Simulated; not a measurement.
# Bond angles in amorphous 76HfO₂–24Y₂O₃ (mol %)

Amorphous 76HfO₂–24Y₂O₃ (mol %) at 7.51 g/cm³. 87 atoms were held at 5000 K as a melt, then quenched to 300 K at 50 K/ps, with the pair potential of Pedone and co-workers (2006); then Hf took the place of Zr and Y took the place of Er. After that cell and atoms were relaxed with PBE, which took the density from 7.00 to 7.51 g/cm³.

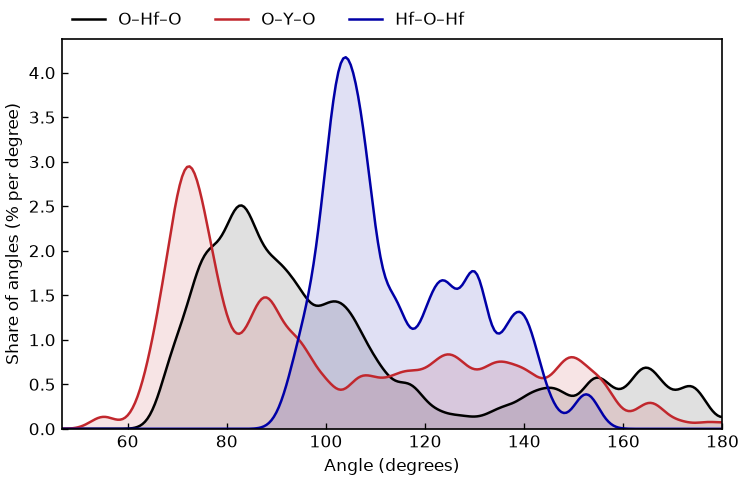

The O–Hf–O angles average 103.9° with a standard deviation of 30.2°; 15 of the 19 Hf atoms have six neighbours, 3 seven and 1 five, counted to 2.8 Å. The O–Y–O angles average 101.0° with a standard deviation of 30.4°; 6 of the 12 Y atoms have seven neighbours, 3 six, 2 eight and 1 five, counted to 3.0 Å. The Hf–O–Hf angles average 115.5° with a standard deviation of 15.0°. The curves are smoothed by 2.5°.

Unless a measurement is named, the values are calculated.

Cost of the run (cell relaxation, PBE, Y12Hf19O56, 87 atoms, k-mesh 1×1×1, cutoff 420 eV): 3.1 min of wall time on 4 threads of Intel Xeon 6975P-C (Granite Rapids), shared host.
